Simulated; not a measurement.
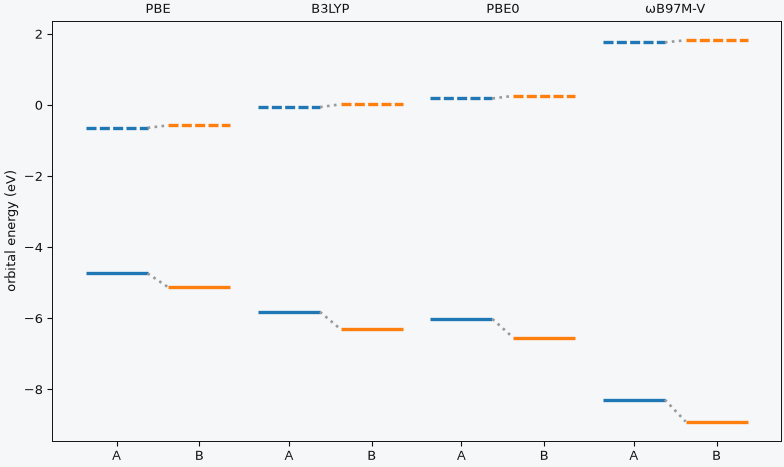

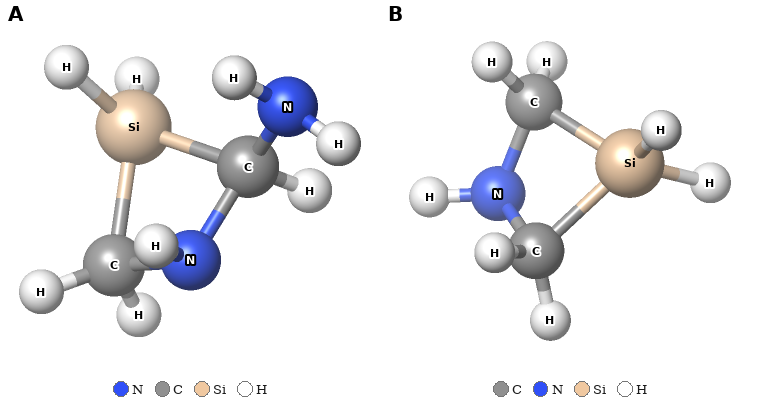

One change: A, C₂H₈N₂Si (SMILES N[C@H]1NC[SiH2]1), becomes B, C₂H₇NSi (SMILES C1NC[SiH2]1). NH₂ on C is replaced by H. HOMO (solid) and LUMO (dashed) computed in def2-TZVPP at PBE0-D4/def2-TZVP geometries, both minima by their frequencies, gas phase. Empty levels above zero depend strongly on the basis.

Q: What does the change do to HOMO and LUMO?

A: PBE: the HOMO falls by 0.39 eV, the LUMO rises by 0.07 eV, and the separation goes from 4.10 to 4.56 eV. B3LYP: the HOMO falls by 0.49 eV, the LUMO rises by 0.08 eV, and the separation goes from 5.76 to 6.33 eV. PBE0: the HOMO falls by 0.52 eV, the LUMO rises by 0.07 eV, and the separation goes from 6.20 to 6.80 eV. ωB97M-V: the HOMO falls by 0.61 eV, the LUMO rises by 0.06 eV, and the separation goes from 10.05 to 10.72 eV.

Q: Do the functionals agree on the effect?

A: They agree on the direction for both levels; the HOMO shift lies between −0.61 and −0.39 eV and the LUMO shift between 0.06 and 0.08 eV, while the separations themselves differ by up to 6.2 eV between functionals.
